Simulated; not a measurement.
Geometry relaxation, with input and output: ZrH₄Cl₂O₂

ZrH₄Cl₂O₂, computed with RKS LDA/def2-SVP.

The input holds or restrains some coordinates. It belongs to a series of runs on one base structure; here: pulled along the bonds that form and break, towards end A. Figures and captions count atoms from 1; the log counts them from 0 in places.

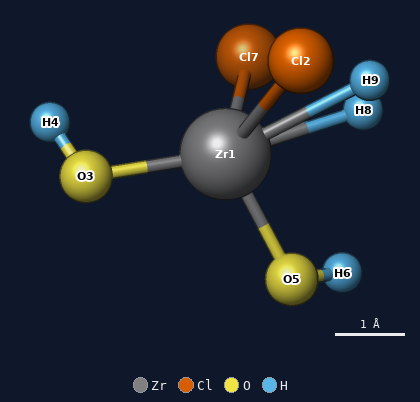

Fig. 1: The input geometry (ball-and-stick view, seen at a tilt; atoms are numbered from 1 in the order of the input). Sticks mark near contacts. Bond lengths as drawn: Cl–Zr 2.52 to 2.87 Å, H–O 1.01 Å, H–Zr 2.15 to 2.41 Å and O–Zr 2.07 Å.

Key numbers

| quantity | value |
| --- | --- |
| outcome | converged under the restraints of the input |
| total energy | −30367.2112 eV |
| mean-field energy | −30367.2112 eV |
| largest force (length of the vector) at the end, held atoms and coordinates included | 2.086 eV/Å |
| hardware | 4 threads of Arm Neoverse V2, 24 GiB of memory available, shared host |
| wall time | 9.9 s (CPU time 36 s) |
| peak memory | 0.17 GiB |

The input
```yaml
crystal:
  periodic: [false, false, false]
  atoms:
    - { symbol: Zr, position_ang: [0.0, 0.0, 0.0] }
    - { symbol: Cl, position_ang: [0.0, 0.0, 2.87] }
    - { symbol: O, position_ang: [1.952, 0.0, -0.6893] }
    - { symbol: H, position_ang: [2.2684, -0.9521, -0.806] }
    - { symbol: O, position_ang: [-0.975, 1.6891, -0.6893] }
    - { symbol: H, position_ang: [-1.9328, 1.4584, -0.9117] }
    - { symbol: Cl, position_ang: [-1.1869, -2.0563, -0.8392] }
    - { symbol: H, position_ang: [-2.0076, -0.3641, 0.6779] }
    - { symbol: H, position_ang: [-1.6664, -0.3022, 1.7104] }
basis:
  gaussian: { orbitals: def2-SVP }
hamiltonian:
  xc: lda
relax:
  f_tol: 0.15
  max_steps: 25
  restrain:
    - { distance: [0, 7], at: 3.05, k: 30.0 }
    - { distance: [8, 1], at: 2.57, k: 30.0 }
    - { distance: [0, 1], at: 2.52, k: 30.0 }
    - { distance: [8, 7], at: 0.66, k: 30.0 }
output:
  orbitals: {}
```

Launch command:
```bash
dft run input.yaml --threads 4 --pin off --max-ram 5120MiB --backend cpu --events-out ev --progress --plain --runs-dir out
```

Log
```
The last accepted step is kept in [file] (removed where the run ends without a failure and the disk answers)
Engine: dft, aarch64-unknown-linux-gnu
Functional definition: SPW92
  exchange = slater_x
  correlation = pw_c
1186 factors; their error is unknown
mean field evaluation 1: about -30351.5480 eV, gradient 8.3e1 eV
mean field evaluation 2: about -29975.8240 eV, gradient 3.4e2 eV
mean field evaluation 4: about -30361.9482 eV, gradient 3.1e1 eV
mean field evaluation 8: about -30364.6777 eV, gradient 1.1e0 eV
mean field evaluation 16: about -30364.6385 eV, gradient 2.3e-3 eV
mean field -30364.63849411 eV, -1115.8798827674 hartree, gradient 3.2e-5 eV, S^2 0.000000; 0 other end points of the search recorded, 0 dependent functions left out
the calculation of the forces begins
reference -30364.63857677 eV, -1115.8798858049 hartree; 33, 33 occupied and 82, 82 virtual orbitals, 1186 factors
relax step   1: F+E_penalty+E_count = -30364.63849411 eV  Δ(F+E_penalty+E_count) = +0.000e0 eV  max|allowed force component| = 2.993e0 eV/Å  E_restraint = 20.76651856 eV  max|allowed force component, restraints' pulls added| = 2.463e1 eV/Å  Δτ_max = 0.0000 Å  (31 SCF iters, accepted)
  distance Zr 0 - H 7 = 2.1500 Å
  distance H 8 - Cl 1 = 2.0525 Å
  distance Zr 0 - Cl 1 = 2.8700 Å
  distance H 8 - H 7 = 1.0892 Å
these checks for a lower state are left out or cut short: starts, cluster_reference, orbital_swaps, neighbouring_geometries, increment
1186 factors; their error is unknown
mean field -30365.30205455 eV, -1115.9042681638 hartree, gradient 2.0e-5 eV, S^2 0.000000; 0 other end points of the search recorded, 0 dependent functions left out
[... from here on the field's lines of each further geometry are left out, up to the last ...]
relax step   2: F+E_penalty+E_count = -30365.30205455 eV  Δ(F+E_penalty+E_count) = -6.636e-1 eV  max|allowed force component| = 3.299e0 eV/Å  E_restraint = 8.77288409 eV  max|allowed force component, restraints' pulls added| = 1.334e1 eV/Å  Δτ_max = 0.1948 Å  (38 SCF iters, accepted)
relax step   3: F+E_penalty+E_count = -30365.60973516 eV  Δ(F+E_penalty+E_count) = -3.077e-1 eV  max|allowed force component| = 5.231e0 eV/Å  E_restraint = 2.11203166 eV  max|allowed force component, restraints' pulls added| = 9.032e0 eV/Å  Δτ_max = 0.1904 Å  (36 SCF iters, accepted)
relax step   4: F+E_penalty+E_count = -30366.38035534 eV  Δ(F+E_penalty+E_count) = -7.706e-1 eV  max|allowed force component| = 3.282e0 eV/Å  E_restraint = 0.36468876 eV  max|allowed force component, restraints' pulls added| = 3.899e0 eV/Å  Δτ_max = 0.1948 Å  (31 SCF iters, accepted)
relax step   5: F+E_penalty+E_count = -30366.90136403 eV  Δ(F+E_penalty+E_count) = -5.210e-1 eV  max|allowed force component| = 1.610e0 eV/Å  E_restraint = 0.12915060 eV  max|allowed force component, restraints' pulls added| = 8.182e-1 eV/Å  Δτ_max = 0.1962 Å  (35 SCF iters, accepted)
relax step   6: F+E_penalty+E_count = -30367.03857516 eV  Δ(F+E_penalty+E_count) = -1.372e-1 eV  max|allowed force component| = 1.533e0 eV/Å  E_restraint = 0.11362284 eV  max|allowed force component, restraints' pulls added| = 3.735e-1 eV/Å  Δτ_max = 0.1999 Å  (35 SCF iters, accepted)
relax step   7: F+E_penalty+E_count = -30367.11495010 eV  Δ(F+E_penalty+E_count) = -7.637e-2 eV  max|allowed force component| = 1.581e0 eV/Å  E_restraint = 0.10855791 eV  max|allowed force component, restraints' pulls added| = 5.918e-1 eV/Å  Δτ_max = 0.2000 Å  (33 SCF iters, accepted)
relax step   8: F+E_penalty+E_count = -30367.17027355 eV  Δ(F+E_penalty+E_count) = -5.532e-2 eV  max|allowed force component| = 1.543e0 eV/Å  E_restraint = 0.10385875 eV  max|allowed force component, restraints' pulls added| = 2.828e-1 eV/Å  Δτ_max = 0.2000 Å  (34 SCF iters, accepted)
relax step   9: F+E_penalty+E_count = -30367.20767143 eV  Δ(F+E_penalty+E_count) = -3.740e-2 eV  max|allowed force component| = 1.569e0 eV/Å  E_restraint = 0.10453883 eV  max|allowed force component, restraints' pulls added| = 7.023e-2 eV/Å  Δτ_max = 0.2000 Å  (34 SCF iters, accepted)
relax step  10: F+E_penalty+E_count = -30367.13511474 eV  Δ(F+E_penalty+E_count) = +7.256e-2 eV  max|allowed force component| = 1.826e0 eV/Å  E_restraint = 0.10656629 eV  max|allowed force component, restraints' pulls added| = 1.826e0 eV/Å  Δτ_max = 0.1930 Å  (35 SCF iters, rejected (line search))
the calculation of the forces begins
reference -30367.21119474 eV, -1115.9744277715 hartree; 33, 33 occupied and 82, 82 virtual orbitals, 1186 factors
relax step  11: F+E_penalty+E_count = -30367.21111067 eV  Δ(F+E_penalty+E_count) = -3.439e-3 eV  max|allowed force component| = 1.549e0 eV/Å  E_restraint = 0.10599104 eV  max|allowed force component, restraints' pulls added| = 4.256e-2 eV/Å  Δτ_max = 0.0337 Å  (29 SCF iters, accepted)
```

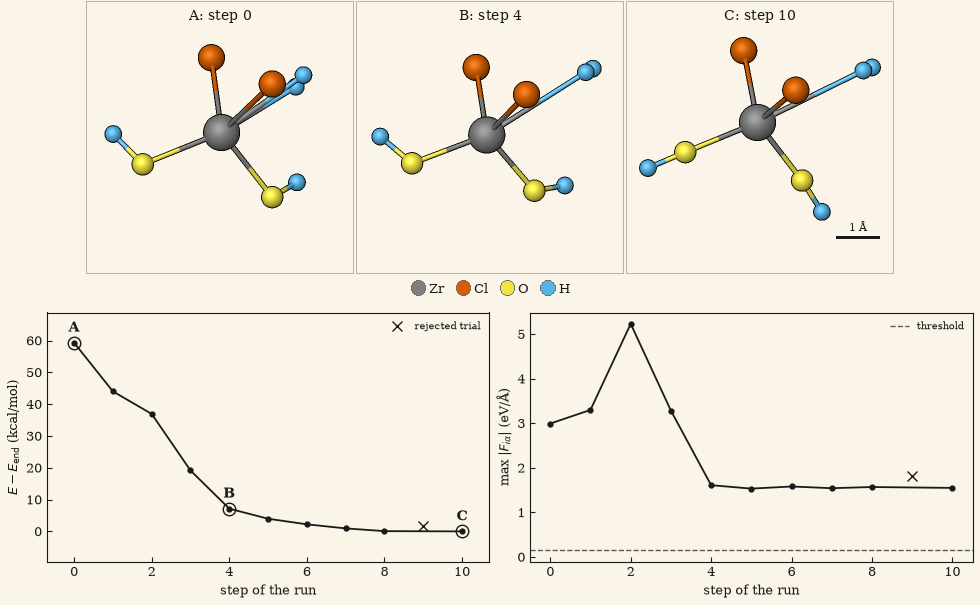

Fig. 2: Frames of the restrained relaxation (ball-and-stick view, seen at a tilt) above the curves, on which the letters mark them (the first geometry is step 0 here and step 1 in the log).

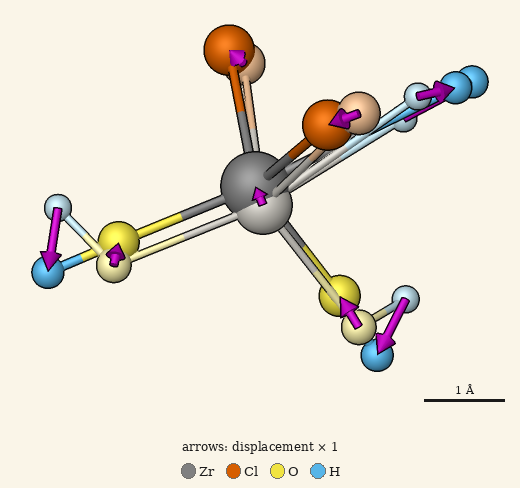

Fig. 3: Start (faint) and end (solid) with the displacements as pink arrows, at true length (ball-and-stick view, seen at a tilt). The two geometries are laid on each other by the best rigid fit. H8 moves most after the best rigid fit: 0.98 Å. Largest moves by element: H 0.98 Å, O 0.46 Å, Cl 0.46 Å, Zr 0.26 Å. Among the contacts that change: Zr1–H8 2.150 → 3.048 Å, Zr1–H9 2.407 → 2.801 Å, Zr1–Cl2 2.870 → 2.476 Å, H8–H9 1.089 → 0.731 Å. New bonds form: H8–H9 (1.09 → 0.73 Å). Bonds break: Zr1–H8 (2.15 → 3.05 Å). Among the angles that change: Zr1–O3–H4 109.5° → 176.1°, Zr1–O5–H6 109.5° → 175.0°, Cl2–Zr1–H9 44.7° → 58.0°. After 10 geometry steps the energy has fallen by 59.3 kcal/mol. The largest force component goes from 3 to 1.5 eV/Å. The line search rejected the trial step at point 9 (counted from 0) and went back. (Atoms are counted from 1 in the order of the input.)

```
  distance Zr 0 - H 7 = 3.0480 Å
  distance H 8 - Cl 1 = 2.5728 Å
  distance Zr 0 - Cl 1 = 2.4757 Å
  distance H 8 - H 7 = 0.7314 Å
1186 factors; their error is unknown
mean field -30367.21111067 eV, -1115.9744246823 hartree, gradient 1.4e-5 eV, S^2 0.000000; 1 other end points of the search recorded, 0 dependent functions left out
the calculation of the forces begins
reference -30367.21119474 eV, -1115.9744277715 hartree; 33, 33 occupied and 82, 82 virtual orbitals, 1186 factors
Total energy: -30367.21119474 eV, -1115.9744277715 hartree
Atom 0 at     0.010603    -0.249907     0.038824 Å, force     0.086545     0.098447     1.349226 eV/Å
Atom 1 at     0.223710    -0.083940     2.499791 Å, force    -0.053534    -0.080967    -1.267314 eV/Å
Atom 2 at     1.768059    -0.239433    -0.639980 Å, force    -0.027393    -0.037505     0.012806 eV/Å
Atom 3 at     2.646417    -0.235569    -1.049804 Å, force    -0.000022     0.028154    -0.008234 eV/Å
Atom 4 at    -0.912029     1.230384    -0.681985 Å, force    -0.036049    -0.013160     0.010520 eV/Å
Atom 5 at    -1.328571     1.990302    -1.115041 Å, force     0.011408     0.029470    -0.018781 eV/Å
Atom 6 at    -0.959710    -2.239779    -0.725655 Å, force    -0.015056    -0.026726    -0.010581 eV/Å
Atom 7 at    -2.773759    -0.417415     1.267442 Å, force    -1.514867    -0.386255    -1.381487 eV/Å
Atom 8 at    -2.223020    -0.281842     1.729209 Å, force     1.548968     0.388541     1.313846 eV/Å
Dipole moment:     0.192809     0.511038    -0.608908 e Å
```

Trajectory as extended XYZ (Å, eV, eV/Å), 11 frames, from step=1 to step=11
```
9
Properties=species:S:1:pos:R:3:forces:R:3 step=1 energy=-30364.63849
Zr    0.0000    0.0000    0.0000   -0.5773   0.9893   0.2441
Cl    0.0000    0.0000    2.8700    0.0205  -0.0336  -2.3612
O     1.9520    0.0000   -0.6893   -2.4985  -1.4632   0.8356
H     2.2684   -0.9521   -0.8060   -0.0671   1.2261   0.0656
O    -0.9750    1.6891   -0.6893    0.4660  -2.9930   0.6104
H    -1.9328    1.4584   -0.9117    1.0759   0.4991   0.2887
Cl   -1.1869   -2.0563   -0.8392    1.3322   1.4703   0.2648
H    -2.0076   -0.3641    0.6779    0.5506   0.1586   2.7981
H    -1.6664   -0.3022    1.7104   -0.3023   0.1463  -2.7460
9
Properties=species:S:1:pos:R:3:forces:R:3 step=2 energy=-30365.30206
Zr    0.1344    0.0357    0.0298   -3.2988   0.5482   0.8107
Cl    0.0765    0.0136    2.8200    0.4328   0.0476  -2.5383
O     1.9441   -0.0078   -0.6863   -0.9477  -0.9713   0.3326
H     2.2690   -0.9458   -0.8059    0.1407   0.8269  -0.0304
O    -0.9651    1.6613   -0.6822    0.9565  -2.7923   0.6902
H    -1.9244    1.4609   -0.9089    1.0669   0.3321   0.3197
Cl   -1.1712   -2.0381   -0.8347    1.6102   1.7673   0.4983
H    -2.1499   -0.3896    0.8085    0.6250   0.1408   1.2918
H    -1.7617   -0.3175    1.5825   -0.5855   0.1008  -1.3747
9
Properties=species:S:1:pos:R:3:forces:R:3 step=3 energy=-30365.60973
Zr    0.2356    0.0756    0.0727   -5.2308   0.1716   1.1525
Cl    0.1854    0.0338    2.7159    0.4146   0.0664  -2.4057
O     1.9459   -0.0162   -0.6867    0.7052  -0.5124  -0.3257
H     2.2775   -0.9388   -0.8094    0.3506   0.3563  -0.1267
O    -0.9363    1.6087   -0.6672    1.0656  -2.2752   0.6631
H    -1.9004    1.4643   -0.9004    1.0704   0.1995   0.3370
Cl   -1.1292   -1.9928   -0.8188    1.6893   1.8071   0.6449
H    -2.3118   -0.4216    0.9034   -1.0997  -0.2122  -1.7492
H    -1.9149   -0.3402    1.5134    1.0347   0.3987   1.8098
9
Properties=species:S:1:pos:R:3:forces:R:3 step=4 energy=-30366.38036
Zr    0.2273    0.0894    0.0783   -3.2825  -0.6217   0.8805
Cl    0.2554    0.0475    2.6058    0.2064   0.0607  -1.8231
O     1.9561   -0.0244   -0.6920    0.2357  -0.2073  -0.1545
H     2.3012   -0.9352   -0.8167    0.3439   0.1750  -0.1085
O    -0.8927    1.5459   -0.6491    0.3287  -1.1752   0.2624
H    -1.8582    1.4677   -0.8856    0.9179   0.1982   0.2623
Cl   -1.0501   -1.9127   -0.7892    1.3311   1.4012   0.5313
H    -2.4896   -0.4593    0.9736   -1.4308  -0.2966  -1.5944
H    -1.9977   -0.3461    1.4977    1.3495   0.4658   1.7440
9
Properties=species:S:1:pos:R:3:forces:R:3 step=5 energy=-30366.90136
Zr    0.1704    0.0310    0.0279   -0.0779   0.1452   1.6101
Cl    0.2760    0.0327    2.4952    0.0357  -0.0055  -1.2236
O     1.9307   -0.0378   -0.7267    0.0818  -0.3644  -0.0333
H     2.3717   -0.9144   -0.8100    0.1202   0.4012  -0.0571
O    -0.8367    1.4889   -0.6696   -0.8182   0.1268  -0.2743
H    -1.8092    1.5288   -0.8666    0.8113   0.1765   0.1410
Cl   -0.8894   -1.8454   -0.7765   -0.1209  -0.5731  -0.2199
H    -2.6481   -0.4873    1.0857   -1.3345  -0.3763  -1.2524
H    -2.1136   -0.3237    1.5633    1.3023   0.4695   1.3095
9
Properties=species:S:1:pos:R:3:forces:R:3 step=6 energy=-30367.03857
Zr    0.0984   -0.0728    0.0070    0.0676   0.0250   1.4189
Cl    0.2720    0.0135    2.4736   -0.0328  -0.0817  -1.2956
O     1.8685   -0.0477   -0.7174    0.0178  -0.3429   0.0022
H     2.5043   -0.7859   -0.8408   -0.0708   0.3511   0.0028
O    -0.8292    1.4502   -0.6575   -0.3735  -0.0202  -0.1651
H    -1.7522    1.6940   -0.8806    0.3446   0.0839   0.0639
Cl   -0.8799   -2.0451   -0.7738    0.0246  -0.0670  -0.0264
H    -2.7047   -0.4419    1.1442   -1.5107  -0.3879  -1.2373
H    -2.1256   -0.2916    1.5680    1.5332   0.4398   1.2367
9
Properties=species:S:1:pos:R:3:forces:R:3 step=7 energy=-30367.11495
Zr    0.0514   -0.1393    0.0222    0.0847  -0.0364   1.2907
Cl    0.2612   -0.0739    2.4884   -0.0589  -0.0349  -1.2800
O     1.8030   -0.0920   -0.7053    0.3460  -0.3354  -0.0413
H     2.6069   -0.6244   -0.8926   -0.3440   0.3460   0.0677
O    -0.8540    1.3669   -0.6884   -0.5918   0.2114  -0.1789
H    -1.6629    1.8440   -0.9783    0.5344  -0.1907   0.1576
Cl   -0.8556   -2.1472   -0.7742   -0.0134   0.0241   0.0310
H    -2.7380   -0.4081    1.2141   -1.5377  -0.4151  -1.2705
H    -2.1602   -0.2533    1.6370    1.5806   0.4310   1.2236
9
Properties=species:S:1:pos:R:3:forces:R:3 step=8 energy=-30367.17027
Zr    0.0346   -0.1899    0.0220   -0.0734   0.0649   1.3977
Cl    0.2386   -0.0909    2.4893   -0.0333  -0.0330  -1.2870
O     1.7755   -0.1612   -0.6941    0.2828  -0.1370  -0.0176
H     2.6677   -0.4453   -0.9578   -0.1145   0.1207  -0.0079
O    -0.8915    1.2876   -0.7041   -0.2057   0.0961  -0.0152
H    -1.5145    1.9563   -1.0351    0.1480  -0.0599   0.0157
Cl   -0.9073   -2.1956   -0.7221   -0.0345  -0.0623  -0.0256
H    -2.7519   -0.4153    1.2332   -1.5120  -0.3949  -1.3686
H    -2.1997   -0.2729    1.6914    1.5426   0.4052   1.3085
9
Properties=species:S:1:pos:R:3:forces:R:3 step=9 energy=-30367.20767
Zr    0.0132   -0.2422    0.0395    0.0582   0.1462   1.2745
Cl    0.2269   -0.0633    2.5009   -0.0583  -0.0985  -1.2869
O     1.7735   -0.2449   -0.6384   -0.0339  -0.0316   0.0090
H     2.6550   -0.2653   -1.0440   -0.0632   0.0364   0.0184
O    -0.9166    1.2403   -0.6772   -0.0100  -0.0399   0.0107
H    -1.3584    1.9941   -1.0998    0.0602  -0.0390   0.0172
Cl   -0.9607   -2.2331   -0.7288    0.0111   0.0208   0.0145
H    -2.7712   -0.4216    1.2601   -1.5330  -0.3734  -1.3532
H    -2.2099   -0.2912    1.7106    1.5690   0.3789   1.2957
9
Properties=species:S:1:pos:R:3:forces:R:3 step=10 energy=-30367.13512 accepted=F
Zr   -0.0012   -0.2963    0.0529    0.0915   0.1422   1.3808
Cl    0.2115   -0.0876    2.5108   -0.0588  -0.1157  -1.2553
O     1.7656   -0.2929   -0.6085    1.7509   0.4863  -1.1165
H     2.6271   -0.0879   -1.1146   -1.8256  -0.4663   1.0995
O    -0.9187    1.1881   -0.6684   -0.3019   0.9873  -0.6209
H    -1.2150    2.0032   -1.1557    0.3279  -0.9793   0.5963
Cl   -0.9874   -2.2725   -0.7270   -0.0208  -0.0502  -0.0122
H    -2.7899   -0.4068    1.2844   -1.5025  -0.3792  -1.3787
H    -2.2403   -0.2745    1.7489    1.5393   0.3748   1.3069
9
Properties=species:S:1:pos:R:3:forces:R:3 step=11 energy=-30367.21111
Zr    0.0106   -0.2499    0.0388    0.0865   0.0984   1.3492
Cl    0.2237   -0.0839    2.4998   -0.0535  -0.0810  -1.2673
O     1.7681   -0.2394   -0.6400   -0.0274  -0.0375   0.0128
H     2.6464   -0.2356   -1.0498    0.0000   0.0282  -0.0082
O    -0.9120    1.2304   -0.6820   -0.0360  -0.0132   0.0105
H    -1.3286    1.9903   -1.1150    0.0114   0.0295  -0.0188
Cl   -0.9597   -2.2398   -0.7257   -0.0151  -0.0267  -0.0106
H    -2.7738   -0.4174    1.2674   -1.5149  -0.3863  -1.3815
H    -2.2230   -0.2818    1.7292    1.5490   0.3885   1.3138
```

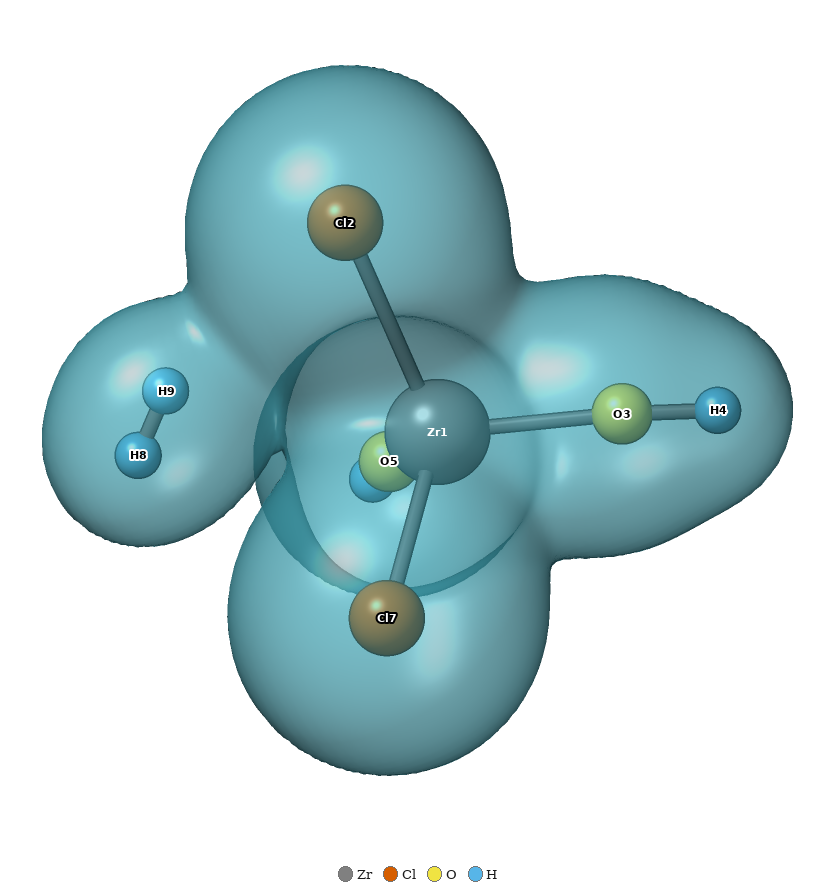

Fig. 4: Isosurface of the total electron density at 0.05 e/Å³ (cyan), seen from the side. At this value the surface is in one piece. On the grid the lowest density along these lines, outside the cores, is 0.06 e/Å³ (Zr···H, 2.80 Å), 0.94 e/Å³ (Zr–O, 1.88 Å), 0.58 e/Å³ (Zr–Cl, 2.34 Å) and 1.7 e/Å³ (H–H, 0.73 Å).

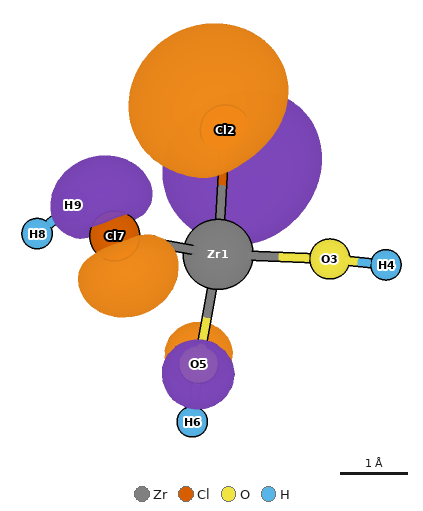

Fig. 5: One frontier orbital at ±0.1 Å⁻³ᐟ² (orange and purple are the two phases), seen at a tilt. The HOMO−1, at −7.26 eV.
